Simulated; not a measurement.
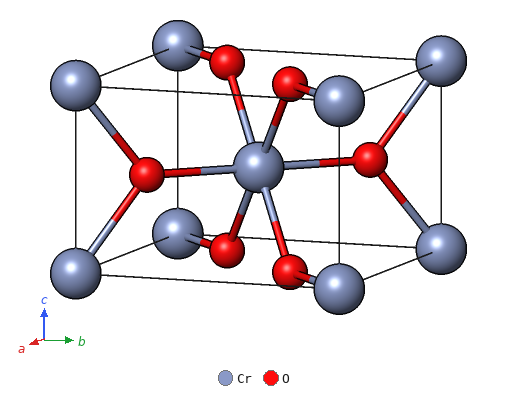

Shown here is a ball-and-stick view of the crystal, taken slightly off an axis. The wireframe shows the conventional unit cell. Cell: a = 4.17 Å, b = 4.17 Å, c = 2.81 Å, α = 90.00°, β = 90.00°, γ = 90.00°.

Where the cell comes from: a generated cell, made by putting these elements into a known structure type (the compound may or may not exist in this form). No relaxation was applied. The program was used for an electronic-structure calculation on it.

Question: What structure is drawn here?

Answer: The solid is CrO₂. It belongs to space group P4_2/mnm (No. 136) and has a primitive tetragonal lattice. In terms of structure types, this is rutile. Counting shared atoms by their share gives 2 Cr, 4 O, or 6 atoms. Each Cr atom is coordinated by six O in a distorted octahedral arrangement at about 1.8 Å. The neighbours of O are three Cr at about 1.8 Å. Not all metal-metal contacts are counted. The bonds build a three-dimensional framework.

Results below were computed with an electronic-structure code, DFT, PAW plane waves, PBE, spin-orbit; the settings were plane waves to 420 eV, a 4×4×6 mesh of k-points, cold smearing of 0.049 eV, spinor wavefunctions.

Question: Which atoms carry magnetic moments in this run, and how do they order?

Answer: The state reached is ferromagnetic. Sizes: Cr 1.8 μB; net moment 4.0 μB in the run's cell of 6 atoms.

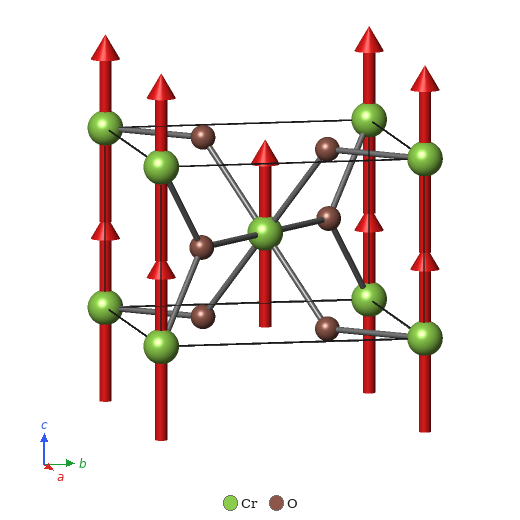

Site moments above 0.25 μB as arrows, small induced ones on non-metal atoms left out (red along the largest or up, blue against, purple across). The run's cell of 6 atoms is drawn.

Question: Does it come out as a metal, or with a gap?

Answer: A metal: bands cross the Fermi level.

Question: What net charge does each kind of atom have (Bader)?

Answer: Cr +2.00 e; O -1.00 e.

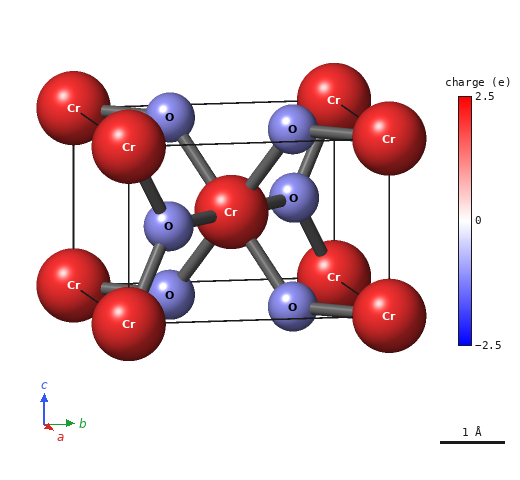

The atoms coloured by those charges. The run's cell of 6 atoms is drawn.

Question: Is this the optimised geometry for these settings?

Answer: No. The largest force is 0.79 eV/Å, on O. The pressure is 58.5 GPa, so the cell would expand.

Cost: the run behind this (6 atoms in its input) took 69 s on 2 threads of Arm Neoverse V1, with a peak memory of 0.59 GiB. Launch command: `dft run input.yaml --threads 2 --pin off --max-ram 5120MiB --backend cpu --events-out ev --progress --plain --runs-dir out`. The host was shared, and the program was a development build.
